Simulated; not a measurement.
## Geometry relaxation, with input and output: BHCl₃F

- system: BHCl₃F
- method: RKS BLYP/def2-SVP

The input holds or restrains some coordinates. It belongs to a series of runs on one base structure; here: pulled along the bonds that form and break, towards end A. Figures and captions count atoms from 1; the log counts them from 0 in places.

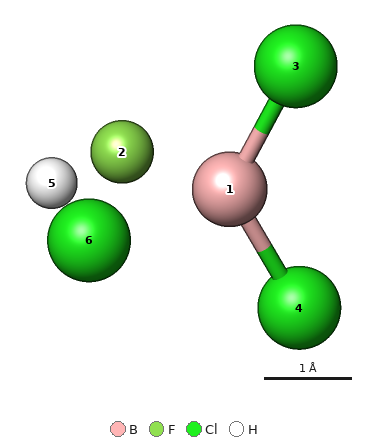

Figure 1. The structure as given in the input (ball-and-stick view, seen at a tilt; atoms are numbered from 1 in the order of the input).

### Summary

| quantity | value |
| --- | --- |
| outcome | converged under the restraints of the input |
| total energy | −40965.9287 eV |
| mean-field energy | −40965.9287 eV |
| largest force (length of the vector) at the end, held atoms and coordinates included | 1.146 eV/Å |
| hardware | 2 threads of Arm Neoverse V2, 24 GiB of memory available, shared host |
| wall time | 10 s (CPU time 20 s) |
| peak memory | 0.12 GiB |

### Input
```yaml
crystal:
  periodic: [false, false, false]
  atoms:
    - { symbol: B, position_ang: [-0.0768, -0.5228, 0.185] }
    - { symbol: F, position_ang: [-1.019, 0.7791, -0.3203] }
    - { symbol: Cl, position_ang: [-0.1765, -1.7647, -0.9867] }
    - { symbol: Cl, position_ang: [-0.2855, -0.7331, 1.8698] }
    - { symbol: H, position_ang: [-0.0287, 1.4287, -0.5143] }
    - { symbol: Cl, position_ang: [1.5864, 0.8128, -0.2335] }
basis:
  gaussian: { orbitals: def2-SVP }
hamiltonian:
  xc: blyp
relax:
  f_tol: 0.15
  max_steps: 25
  restrain:
    - { distance: [0, 5], at: 3.16, k: 30.0 }
    - { distance: [4, 1], at: 2.18, k: 30.0 }
    - { distance: [0, 1], at: 1.41, k: 30.0 }
    - { distance: [4, 5], at: 1.33, k: 30.0 }
output:
  orbitals: {}
```

Run as:
```bash
dft run input.yaml --threads 2 --pin off --max-ram 3072MiB --backend cpu --events-out ev --progress --plain --runs-dir out
```

### The program's output
```
The last accepted step is kept in [file] (removed where the run ends without a failure and the disk answers)
Engine: dft, aarch64-unknown-linux-gnu
Functional definition: BLYP
  parameter beta = 0.0042
  parameter a = 0.04918
  parameter b = 0.132
  parameter c = 0.2533
  parameter d = 0.349
  exchange = b88_x(beta = beta)
  correlation = lyp_c(a = a, b = b, c = c, d = d)
945 factors; their error is unknown
mean field evaluation 1: about -40963.2389 eV, gradient 2.6e1 eV
mean field evaluation 2: about -40960.6043 eV, gradient 5.0e1 eV
mean field evaluation 4: about -40964.4676 eV, gradient 1.6e0 eV
mean field evaluation 8: about -40964.4765 eV, gradient 5.7e-2 eV
mean field evaluation 16: about -40964.4230 eV, gradient 4.3e-5 eV
mean field -40964.42298637 eV, -1505.4147780661 hartree, gradient 4.3e-5 eV, S^2 0.000000; 0 other end points of the search recorded, 0 dependent functions left out
the calculation of the forces begins
reference -40964.42326675 eV, -1505.4147883698 hartree; 33, 33 occupied and 54, 54 virtual orbitals, 945 factors
relax step   1: F+E_penalty+E_count = -40964.42298637 eV  Δ(F+E_penalty+E_count) = +0.000e0 eV  max|allowed force component| = 2.128e0 eV/Å  E_restraint = 32.78508632 eV  max|allowed force component, restraints' pulls added| = 3.563e1 eV/Å  Δτ_max = 0.0000 Å  (25 SCF iters, accepted)
  distance B 0 - Cl 5 = 2.1738 Å
  distance H 4 - F 1 = 1.2001 Å
  distance B 0 - F 1 = 1.6846 Å
  distance H 4 - Cl 5 = 1.7512 Å
these checks for a lower state are left out or cut short: starts, cluster_reference, orbital_swaps, neighbouring_geometries, increment
945 factors; their error is unknown
mean field -40964.54418425 eV, -1505.4192320060 hartree, gradient 1.3e-5 eV, S^2 0.000000; 0 other end points of the search recorded, 0 dependent functions left out
the calculation of the forces begins
reference -40964.54447024 eV, -1505.4192425159 hartree; 33, 33 occupied and 54, 54 virtual orbitals, 945 factors
relax step   2: F+E_penalty+E_count = -40964.54418425 eV  Δ(F+E_penalty+E_count) = -1.212e-1 eV  max|allowed force component| = 2.775e0 eV/Å  E_restraint = 14.67452540 eV  max|allowed force component, restraints' pulls added| = 2.636e1 eV/Å  Δτ_max = 0.1949 Å  (33 SCF iters, accepted)
  distance B 0 - Cl 5 = 2.5118 Å
  distance H 4 - F 1 = 1.5016 Å
  distance B 0 - F 1 = 1.5903 Å
  distance H 4 - Cl 5 = 1.5857 Å
these checks for a lower state are left out or cut short: starts, cluster_reference, orbital_swaps, neighbouring_geometries, increment
945 factors; their error is unknown
mean field -40965.30401550 eV, -1505.4471552891 hartree, gradient 6.0e-5 eV, S^2 0.000000; 0 other end points of the search recorded, 0 dependent functions left out
the calculation of the forces begins
reference -40965.30430595 eV, -1505.4471659630 hartree; 33, 33 occupied and 54, 54 virtual orbitals, 945 factors
relax step   3: F+E_penalty+E_count = -40965.30401550 eV  Δ(F+E_penalty+E_count) = -7.598e-1 eV  max|allowed force component| = 2.841e0 eV/Å  E_restraint = 4.38746013 eV  max|allowed force component, restraints' pulls added| = 1.392e1 eV/Å  Δτ_max = 0.1950 Å  (31 SCF iters, accepted)
  distance B 0 - Cl 5 = 2.7721 Å
  distance H 4 - F 1 = 1.8241 Å
  distance B 0 - F 1 = 1.4870 Å
  distance H 4 - Cl 5 = 1.4271 Å
these checks for a lower state are left out or cut short: starts, cluster_reference, orbital_swaps, neighbouring_geometries, increment
945 factors; their error is unknown
mean field evaluation 32: about -40965.9097 eV, gradient 7.1e-1 eV
mean field -40965.86035183 eV, -1505.4676002724 hartree, gradient 6.3e-5 eV, S^2 0.000000; 0 other end points of the search recorded, 0 dependent functions left out
the calculation of the forces begins
reference -40965.86064878 eV, -1505.4676111849 hartree; 33, 33 occupied and 54, 54 virtual orbitals, 945 factors
relax step   4: F+E_penalty+E_count = -40965.86035183 eV  Δ(F+E_penalty+E_count) = -5.563e-1 eV  max|allowed force component| = 1.277e0 eV/Å  E_restraint = 0.20206630 eV  max|allowed force component, restraints' pulls added| = 2.773e0 eV/Å  Δτ_max = 0.1947 Å  (30 SCF iters, accepted)
  distance B 0 - Cl 5 = 3.0716 Å
  distance H 4 - F 1 = 2.1193 Å
  distance B 0 - F 1 = 1.3720 Å
  distance H 4 - Cl 5 = 1.3069 Å
these checks for a lower state are left out or cut short: starts, cluster_reference, orbital_swaps, neighbouring_geometries, increment
945 factors; their error is unknown
mean field -40965.88953828 eV, -1505.4686728544 hartree, gradient 5.2e-5 eV, S^2 0.000000; 0 other end points of the search recorded, 0 dependent functions left out
the calculation of the forces begins
reference -40965.88983668 eV, -1505.4686838205 hartree; 33, 33 occupied and 54, 54 virtual orbitals, 945 factors
relax step   5: F+E_penalty+E_count = -40965.88953828 eV  Δ(F+E_penalty+E_count) = -2.919e-2 eV  max|allowed force component| = 1.220e0 eV/Å  E_restraint = 0.08044312 eV  max|allowed force component, restraints' pulls added| = 1.470e0 eV/Å  Δτ_max = 0.2000 Å  (30 SCF iters, accepted)
  distance B 0 - Cl 5 = 3.1080 Å
  distance H 4 - F 1 = 2.1445 Å
  distance B 0 - F 1 = 1.3742 Å
  distance H 4 - Cl 5 = 1.3189 Å
these checks for a lower state are left out or cut short: starts, cluster_reference, orbital_swaps, neighbouring_geometries, increment
945 factors; their error is unknown
mean field -40965.75346406 eV, -1505.4636722190 hartree, gradient 4.1e-5 eV, S^2 0.000000; 0 other end points of the search recorded, 0 dependent functions left out
the calculation of the forces begins
reference -40965.75376661 eV, -1505.4636833376 hartree; 33, 33 occupied and 54, 54 virtual orbitals, 945 factors
relax step   6: F+E_penalty+E_count = -40965.75346406 eV  Δ(F+E_penalty+E_count) = +1.361e-1 eV  max|allowed force component| = 1.808e0 eV/Å  E_restraint = 0.03115098 eV  max|allowed force component, restraints' pulls added| = 2.090e0 eV/Å  Δτ_max = 0.1913 Å  (29 SCF iters, rejected (line search))
  distance B 0 - Cl 5 = 3.1808 Å
  distance H 4 - F 1 = 2.1971 Å
  distance B 0 - F 1 = 1.3898 Å
  distance H 4 - Cl 5 = 1.3607 Å
these checks for a lower state are left out or cut short: starts, cluster_reference, orbital_swaps, neighbouring_geometries, increment
945 factors; their error is unknown
mean field -40965.92639886 eV, -1505.4700274560 hartree, gradient 1.7e-5 eV, S^2 0.000000; 0 other end points of the search recorded, 0 dependent functions left out
the calculation of the forces begins
reference -40965.92669857 eV, -1505.4700384699 hartree; 33, 33 occupied and 54, 54 virtual orbitals, 945 factors
relax step   7: F+E_penalty+E_count = -40965.92639886 eV  Δ(F+E_penalty+E_count) = -3.686e-2 eV  max|allowed force component| = 9.626e-1 eV/Å  E_restraint = 0.02489852 eV  max|allowed force component, restraints' pulls added| = 1.682e-1 eV/Å  Δτ_max = 0.0950 Å  (28 SCF iters, accepted)
  distance B 0 - Cl 5 = 3.1585 Å
  distance H 4 - F 1 = 2.1773 Å
  distance B 0 - F 1 = 1.3717 Å
  distance H 4 - Cl 5 = 1.3165 Å
these checks for a lower state are left out or cut short: starts, cluster_reference, orbital_swaps, neighbouring_geometries, increment
945 factors; their error is unknown
mean field -40965.92836435 eV, -1505.4700996864 hartree, gradient 5.1e-5 eV, S^2 0.000000; 0 other end points of the search recorded, 0 dependent functions left out
the calculation of the forces begins
reference -40965.92866416 eV, -1505.4701107042 hartree; 33, 33 occupied and 54, 54 virtual orbitals, 945 factors
relax step   8: F+E_penalty+E_count = -40965.92836435 eV  Δ(F+E_penalty+E_count) = -1.965e-3 eV  max|allowed force component| = 9.735e-1 eV/Å  E_restraint = 0.02494910 eV  max|allowed force component, restraints' pulls added| = 4.923e-3 eV/Å  Δτ_max = 0.0339 Å  (25 SCF iters, accepted)
  distance B 0 - Cl 5 = 3.1658 Å
  distance H 4 - F 1 = 2.1813 Å
  distance B 0 - F 1 = 1.3720 Å
  distance H 4 - Cl 5 = 1.3163 Å
945 factors; their error is unknown
mean field evaluation 64: about -40960.6999 eV, gradient 5.9e1 eV
```

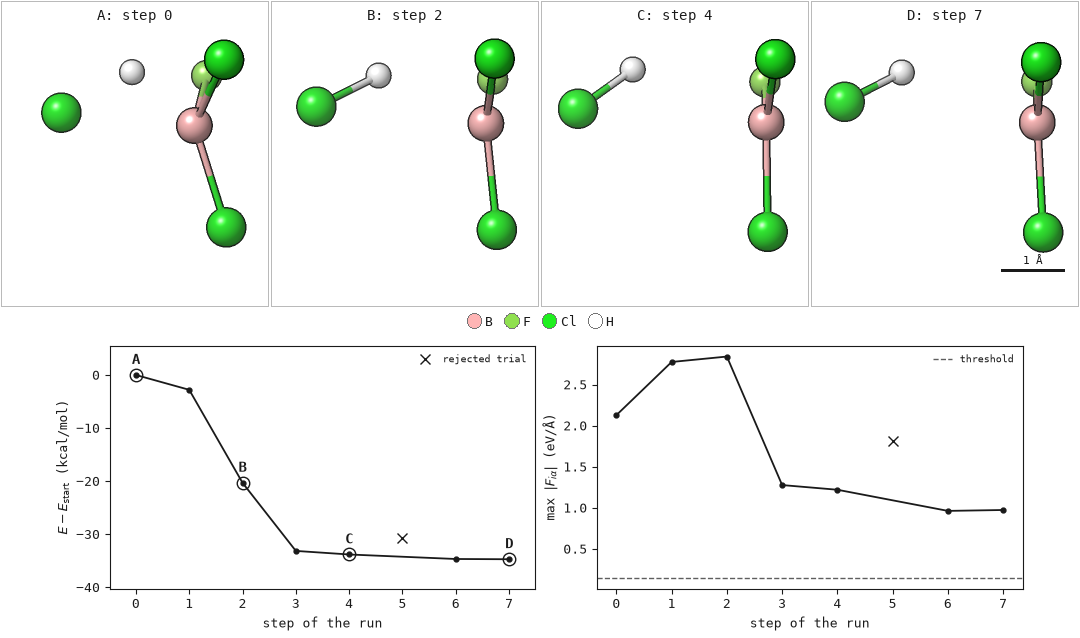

Figure 2. Frames of the restrained relaxation (ball-and-stick view, seen at a tilt) above the curves, on which the letters mark them (the first geometry is step 0 here and step 1 in the log).

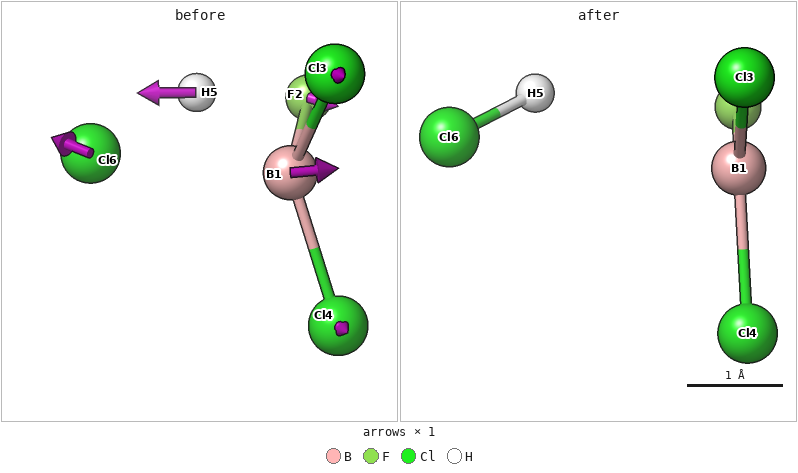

Figure 3. Before (left) and after (right) the restrained relaxation, at one scale (ball-and-stick view, seen at a tilt). The pink arrows give the displacements, at true length. Over 7 geometry steps the energy falls by 34.7 kcal/mol. Largest force component: 2.1 eV/Å at the start, 0.97 eV/Å at the end. The line search rejected the trial step at point 5 (counted from 0) and went back. The largest move after the best rigid fit is that of H5, 0.64 Å. By element the largest moves are H 0.64 Å, Cl 0.57 Å, B 0.53 Å, F 0.38 Å. Among the contacts that change: H5–Cl6 1.751 → 1.316 Å, B1–F2 1.685 → 1.372 Å, B1–Cl3 1.710 → 1.757 Å. New bonds form: H5–Cl6 (1.75 → 1.32 Å). Among the angles that change: F2–B1–Cl3 108.8° → 118.4°, Cl3–B1–Cl4 125.3° → 122.9°. (Atoms are counted from 1 in the order of the input.)

```
mean field -40965.92836435 eV, -1505.4700996864 hartree, gradient 5.1e-5 eV, S^2 0.000000; 1 other end points of the search recorded, 0 dependent functions left out
the calculation of the forces begins
reference -40965.92866416 eV, -1505.4701107042 hartree; 33, 33 occupied and 54, 54 virtual orbitals, 945 factors
Total energy: -40965.92866416 eV, -1505.4701107042 hartree
Atom 0 at    -0.591030    -0.673123     0.219109 Å, force    -0.639848     0.838916    -0.333199 eV/Å
Atom 1 at    -1.203716     0.474064    -0.217992 Å, force     0.478373    -0.973514     0.369864 eV/Å
Atom 2 at    -0.228350    -1.927826    -0.956482 Å, force    -0.000315     0.004126     0.001370 eV/Å
Atom 3 at    -0.337926    -0.881792     1.945045 Å, force    -0.001012     0.001493     0.002395 eV/Å
Atom 4 at     0.560202     1.701088    -0.593585 Å, force     0.416977    -0.104082     0.057054 eV/Å
Atom 5 at     1.800720     1.307589    -0.396094 Å, force    -0.254175     0.233061    -0.097483 eV/Å
Dipole moment:    -0.115158     0.031884    -0.016734 e Å
```

### Trajectory as extended XYZ (Å, eV, eV/Å), 8 frames, from step=1 to step=8
```
6
Properties=species:S:1:pos:R:3:forces:R:3 step=1 energy=-40964.42299
B    -0.0768   -0.5228    0.1850    0.3195   2.1276  -0.7472
F    -1.0190    0.7791   -0.3203    1.0795   0.4945  -0.1334
Cl   -0.1765   -1.7647   -0.9867   -0.0666  -1.0370  -0.8872
Cl   -0.2855   -0.7331    1.8698   -0.1496  -0.2345   1.3312
H    -0.0287    1.4287   -0.5143   -0.2788  -1.4414   0.5008
Cl    1.5864    0.8128   -0.2335   -0.9041   0.0907  -0.0641
6
Properties=species:S:1:pos:R:3:forces:R:3 step=2 energy=-40964.54418
B    -0.2524   -0.5791    0.1987   -1.6655   2.7750  -1.0585
F    -1.0982    0.6771   -0.2868    1.4182  -1.3636   0.5471
Cl   -0.1805   -1.7895   -1.0021    0.2056  -0.8853  -0.6361
Cl   -0.2911   -0.7424    1.8972    0.1414  -0.2713   1.0615
H     0.1641    1.4571   -0.5171    2.0280  -1.1483   0.4836
Cl    1.6581    0.9768   -0.2897   -2.1276   0.8935  -0.3976
6
Properties=species:S:1:pos:R:3:forces:R:3 step=3 energy=-40965.30402
B    -0.4113   -0.6188    0.2070   -2.2533   2.8409  -1.1071
F    -1.1858    0.5655   -0.2500    1.3566  -1.9019   0.7381
Cl   -0.1742   -1.7981   -1.0087    0.3068  -0.8712  -0.5069
Cl   -0.2855   -0.7447    1.9081    0.2506  -0.3400   0.9617
H     0.3527    1.5053   -0.5273    2.1574  -0.6571   0.3138
Cl    1.7039    1.0910   -0.3290   -1.8181   0.9293  -0.3996
6
Properties=species:S:1:pos:R:3:forces:R:3 step=4 energy=-40965.86035
B    -0.6013   -0.6605    0.2148   -0.4763   1.2769  -0.4771
F    -1.2604    0.4631   -0.2160    0.2486  -0.7845   0.2920
Cl   -0.1587   -1.8160   -1.0173   -0.0091  -0.4089   0.0573
Cl   -0.2711   -0.7527    1.9270   -0.0151  -0.3522   0.2152
H     0.5230    1.5609   -0.5410    0.1850   0.0237  -0.0021
Cl    1.7684    1.2051   -0.3675    0.0668   0.2450  -0.0853
6
Properties=species:S:1:pos:R:3:forces:R:3 step=5 energy=-40965.88954
B    -0.5651   -0.6942    0.2086   -0.7721   1.2199  -0.4062
F    -1.1623    0.4636   -0.2290    0.3364  -0.9228   0.2869
Cl   -0.3057   -1.9478   -0.9858    0.1096  -0.2042   0.0522
Cl   -0.2733   -0.8219    1.9285    0.0681  -0.2527   0.1317
H     0.5487    1.6870   -0.6470    0.4760  -0.1188   0.1597
Cl    1.7577    1.3133   -0.2754   -0.2179   0.2787  -0.2244
6
Properties=species:S:1:pos:R:3:forces:R:3 step=6 energy=-40965.75346 accepted=F
B    -0.6534   -0.7418    0.2346    0.2535   1.7718  -0.6281
F    -1.0877    0.4988   -0.2168   -0.0616  -1.8081   0.5884
Cl   -0.3243   -1.9893   -0.9680   -0.2714   0.0187   0.1824
Cl   -0.2396   -0.8986    1.9382   -0.3332  -0.1720  -0.0913
H     0.5895    1.7919   -0.8017    1.2747  -0.5161   0.7254
Cl    1.7154    1.3390   -0.1862   -0.8620   0.7057  -0.7767
6
Properties=species:S:1:pos:R:3:forces:R:3 step=7 energy=-40965.92640
B    -0.5891   -0.6773    0.2173   -0.6274   0.8858  -0.3309
F    -1.1951    0.4733   -0.2191    0.4394  -0.9626   0.3570
Cl   -0.2465   -1.9337   -0.9613    0.0119  -0.0238   0.0068
Cl   -0.3225   -0.8754    1.9417   -0.0021  -0.0308   0.0110
H     0.5599    1.6995   -0.6151    0.4216  -0.1043   0.0837
Cl    1.7932    1.3135   -0.3635   -0.2434   0.2356  -0.1276
6
Properties=species:S:1:pos:R:3:forces:R:3 step=8 energy=-40965.92836
B    -0.5910   -0.6731    0.2191   -0.6398   0.8389  -0.3332
F    -1.2037    0.4741   -0.2180    0.4784  -0.9735   0.3699
Cl   -0.2283   -1.9278   -0.9565   -0.0003   0.0041   0.0014
Cl   -0.3379   -0.8818    1.9450   -0.0010   0.0015   0.0024
H     0.5602    1.7011   -0.5936    0.4170  -0.1041   0.0571
Cl    1.8007    1.3076   -0.3961   -0.2542   0.2331  -0.0975
```

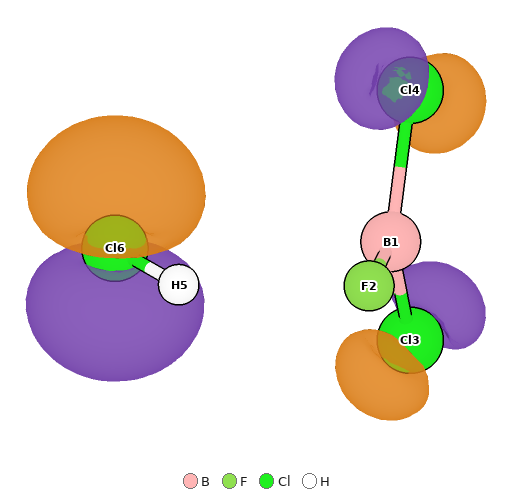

Figure 4. The HOMO at ±0.15 Å⁻³ᐟ² (orange and purple are the two phases), seen at a tilt. Its energy is −7.45 eV.

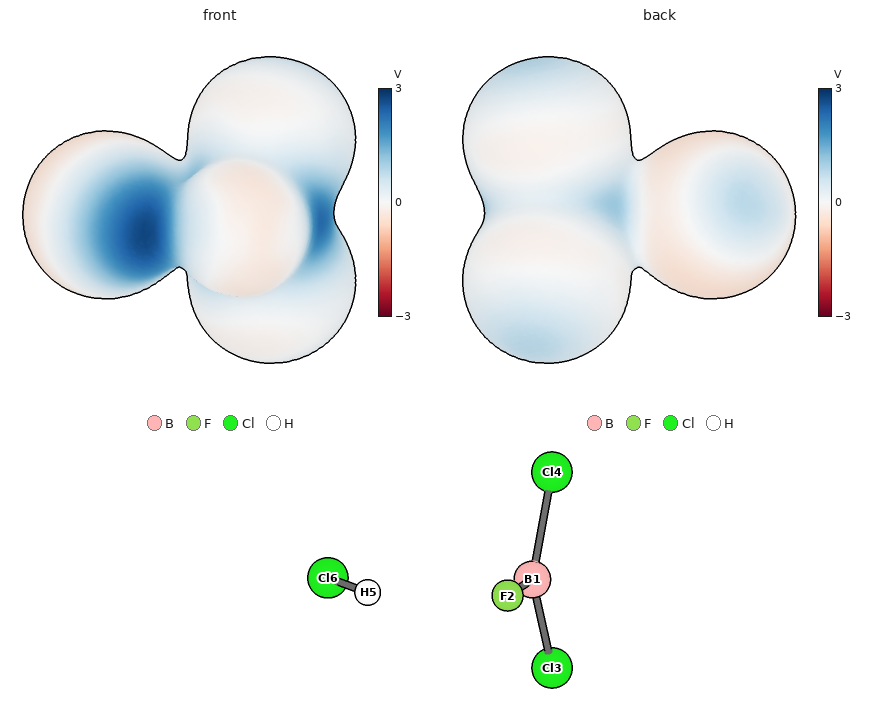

Figure 5. The molecular electrostatic potential painted on the density surface at 0.004 e/bohr³, seen at a tilt and from behind; the colour scale runs from red (negative) to blue (positive). The bare structure is drawn below in the same view.
